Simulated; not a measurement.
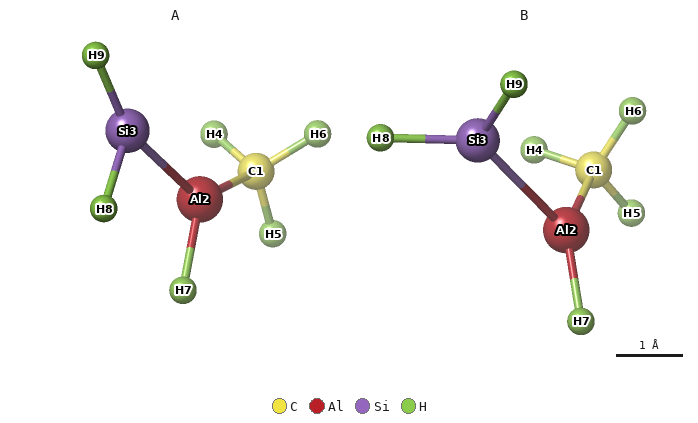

Two geometries of CH6AlSi (charge +1), drawn at one scale. One is the start of a relaxation, the other its converged end. Style: ball-and-stick. Shown from a free direction.

Theory: RKS PBE0-D4/def2-TZVP. Settings: force threshold 0.005 eV/Å; at most 200 steps.

**Which of the two is the end point?**

Structure B is the relaxed one. The energy falls by 0.441 eV in 38 accepted moves (45 points after the start). The largest force component goes from 0.95 to 0.0013 eV/Å. The line search rejected the trial steps at points 12, 17, 23, 30, 37, 39, 44 of the run, counted from 0. The atom that moves furthest after the best rigid fit is H8 (1.80 Å). By element the largest moves are H 1.80 Å, Al 0.55 Å, Si 0.27 Å, C 0.26 Å. Among the contacts that change: C1–Al2 1.958 → 1.924 Å, Al2–Si3 2.530 → 2.554 Å, Al2–H7 1.557 → 1.572 Å, Si3–H8 1.493 → 1.487 Å. Among the angles between lasting bonds that change: C1–Al2–Si3 142.9° → 114.9°, Al2–Si3–H9 153.7° → 126.3°, Al2–Si3–H8 102.9° → 126.3°. Among other motions, groups turn about Al2–Si3 by about 90°.

Cost: the PBE0-D4/def2-TZVP relaxation behind this (9 atoms in its input) needed 1.9 min (wall time) on 2 threads of Arm Neoverse V2. Command: `dft run in.yaml --threads 2 --pin off --events-out ev --progress --plain --max-ram 4352MiB`. The host was shared, and the program was a development build.
